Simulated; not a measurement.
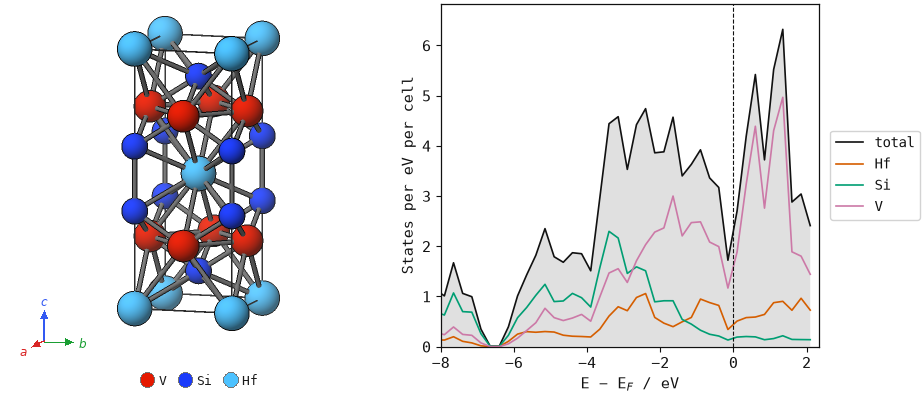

Density of states, beside the structure. Energies are counted from the Fermi level. The partial curves are projected on Löwdin-orthogonalised atomic shells.

System: HfV2Si2, space group I4/mmm, 5 atoms in the cell, a structure borrowed from another compound; a = 3.86 Å, b = 3.86 Å, c = 5.68 Å, α = 70.13°, β = 70.13°, γ = 90.00°.

Computed with an electronic-structure code: DFT with r2SCAN, PAW plane waves, spin-orbit coupling, 7×7×5 k mesh, Fermi-Dirac smearing of 0.016 eV.

### What is the density of states at the Fermi level?

It is a metal. The density of states at the Fermi level isn't well fixed here: it changes fast, and within 0.3 eV it runs from 1.7 to 3.9 per eV and cell.

### What carries the states at the Fermi level?

By projected weight, the states within 0.3 eV of the Fermi level are V (70 %) and Hf (20 %).

The structure was built from a prototype or by substitution, so it need not be a known phase. The atoms aren't at rest in this cell (largest force 4.0 eV/Å), so the relaxed material can differ. Some starting moments didn't survive the run. The cell is at 10 GPa in this functional.

The run behind this (5 atoms in its input) took 6.2 min of wall time on 2 threads (processor not recorded). The program was a development build.
